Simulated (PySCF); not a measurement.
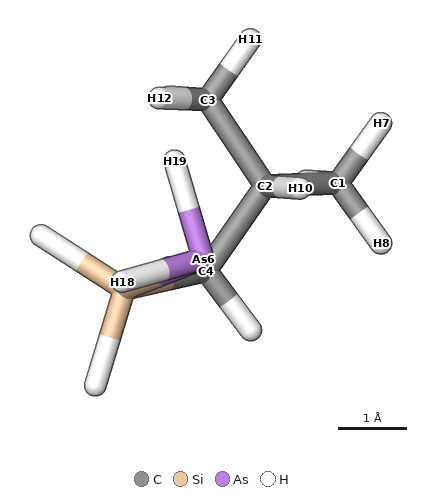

Fig. 1: The structure (stick view, seen at an oblique angle; atoms are numbered from 1 in the order of the input). Bond lengths as drawn: As–H 1.50 Å, As–Si 2.33 Å, C–C 1.52 to 1.53 Å, C–H 1.09 to 1.10 Å, C–Si 1.91 Å and H–Si 1.47 Å.

Run report: C4H13AsSi, NMR shielding calculation

- system: C4H13AsSi, SMILES CC(C)C[SiH2][AsH2]
- method: GIAO B97-D/pcSseg-1 NMR shielding, non-relativistic, gas phase (PySCF 2.14.0)

The geometry comes from this level: GFN2-xTB. It belongs to a series of runs on one base structure; here: B97-D/pcSseg-1; guess atom. Figures and captions count atoms from 1; the log counts them from 0 in places.

Input
```
{"job": {"kind": "nmr", "xc": "B97-D", "basis": "pcSseg-1", "pop": true, "scf": {"guess": "atom"}}, "charge": 0, "multiplicity": 1}
C     -2.221487     0.133664    -0.651202
C     -0.800652     0.260284    -0.104407
C     -0.829088     0.848612     1.301928
C     -0.092250    -1.092576    -0.120167
Si     1.767189    -0.998544     0.304863
As     2.661388     0.840928    -0.809872
H     -2.719495     1.101076    -0.659069
H     -2.209758    -0.253093    -1.668089
H     -2.803177    -0.547248    -0.032208
H     -0.242684     0.952455    -0.759246
H     -1.365722     1.795376     1.310849
H      0.181199     1.025112     1.668658
H     -1.327486     0.164143     1.985694
H     -0.604741    -1.773782     0.560001
H     -0.190598    -1.523880    -1.119643
H      1.943071    -1.002300     1.768445
H      2.389536    -2.248638    -0.169936
H      4.035840     0.566557    -0.281759
H      2.419112     1.761106     0.350385
```

The first line tells a small driver script what to run in PySCF; the rest is the geometry in Å.

Hardware: 1 CPU thread, shared host.

Run as:
```bash
OMP_NUM_THREADS=1 python <driver script> task.json out
```

The program's output
```
final grid: 139672 points
cycle   1  E = -2685.7748279708  dE =  1.358e+00  |g| = 1.480e+00  |ddm| = 4.072e+00
cycle   2  E = -2684.3217955610  dE =  1.453e+00  |g| = 2.609e+00  |ddm| = 4.804e+00
cycle   3  E = -2686.3378100826  dE = -2.016e+00  |g| = 3.270e-01  |ddm| = 4.178e+00
cycle   4  E = -2686.3582450296  dE = -2.043e-02  |g| = 2.081e-01  |ddm| = 6.416e-01
cycle   5  E = -2686.3684814135  dE = -1.024e-02  |g| = 3.444e-02  |ddm| = 1.904e-01
cycle   6  E = -2686.3688022137  dE = -3.208e-04  |g| = 1.029e-02  |ddm| = 5.505e-02
cycle   7  E = -2686.3688260778  dE = -2.386e-05  |g| = 2.982e-03  |ddm| = 1.346e-02
cycle   8  E = -2686.3688280030  dE = -1.925e-06  |g| = 1.057e-03  |ddm| = 3.981e-03
cycle   9  E = -2686.3688283147  dE = -3.117e-07  |g| = 1.743e-04  |ddm| = 1.339e-03
cycle  10  E = -2686.3688283195  dE = -4.753e-09  |g| = 6.791e-05  |ddm| = 2.406e-04
cycle  11  E = -2686.3688283206  dE = -1.071e-09  |g| = 1.456e-05  |ddm| = 1.106e-04
cycle  12  E = -2686.3688283207  dE = -7.913e-11  |g| = 3.513e-06  |ddm| = 2.394e-05
converged SCF energy = -2686.3688283207

GIAO shielding tensors (ppm)
atom      isotropic    diamagn.    paramagn.     s11        s22        s33       span
  0 C      151.487     246.180     -94.693    130.441    141.741    182.280     51.840
  1 C      148.258     247.375     -99.118    143.662    148.230    152.881      9.219
  2 C      156.087     249.168     -93.081    142.776    146.543    178.940     36.164
  3 C      157.140     252.249     -95.109    145.434    149.354    176.633     31.199
  4 Si     387.646     881.437    -493.791    338.231    384.400    440.308    102.077
  5 As    1948.315    2880.131    -931.816   1821.065   1909.405   2114.474    293.410
  6 H       30.559      29.944       0.615     26.374     28.007     37.296     10.922
  7 H       30.624      30.495       0.129     26.553     28.563     36.756     10.202
  8 H       30.961      30.585       0.375     27.995     28.809     36.078      8.083
  9 H       30.079      34.492      -4.413     24.745     30.081     35.412     10.667
 10 H       30.748      31.306      -0.559     27.091     28.007     37.145     10.053
 11 H       30.461      32.959      -2.498     25.193     31.591     34.600      9.407
 12 H       31.237      32.041      -0.804     28.534     28.711     36.466      7.932
 13 H       31.187      33.012      -1.825     27.411     30.117     36.033      8.622
 14 H       30.827      32.916      -2.089     26.055     30.195     36.230     10.175
 15 H       27.129      30.045      -2.916     23.310     25.520     32.555      9.245
 16 H       27.519      29.223      -1.705     23.325     25.816     33.414     10.089
 17 H       30.301      28.558       1.743     23.141     24.249     43.512     20.370
 18 H       30.107      30.741      -0.634     22.084     26.482     41.756     19.672
```

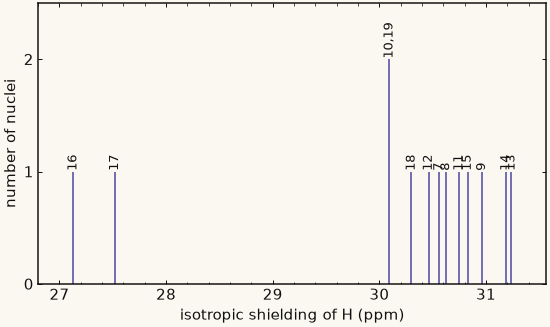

Fig. 2: Isotropic shieldings of the hydrogen nuclei in this fixed geometry, labelled by atom number; shielding grows to the right, so chemical shift grows to the left. The least shielded is H16 (27.1 ppm), the most shielded H13 (31.2 ppm).

Results in brief

```tsv
quantity	value
outcome	converged
total energy	−2686.368828 hartree
HOMO	−6.38 eV
LUMO	−0.42 eV
dipole moment	0.72 D
isotropic shielding, C	148.3 to 157.1 ppm
isotropic shielding, Si	387.6 ppm
isotropic shielding, As	1948.3 ppm
isotropic shielding, H	27.1 to 31.2 ppm
wall time	45 s
peak memory	0.76 GiB
```

Notes

Settings chosen away from the usual ones: B97-D/pcSseg-1; guess atom. Spin–orbit coupling is left out, which matters for the heavy atoms.

Hardware: one thread of AMD EPYC 7B13. The machine was shared with other jobs.
